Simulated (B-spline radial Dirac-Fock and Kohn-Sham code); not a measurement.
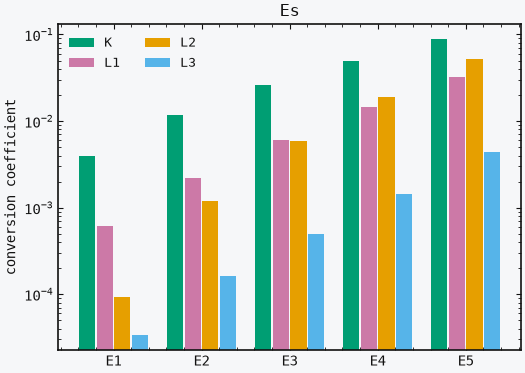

Internal conversion coefficients by shell for electric multipoles at a transition energy of 1000 keV (K and L shells). It refers to einsteinium (Z = 99). The calculation used a Dirac–Hartree–Slater potential of the neutral atom, no hole, surface-current nucleus (a B-spline radial atomic code).

Question: What are the L1 : L2 : L3 ratios for E1?

Answer: 18.1 : 2.77 : 1.
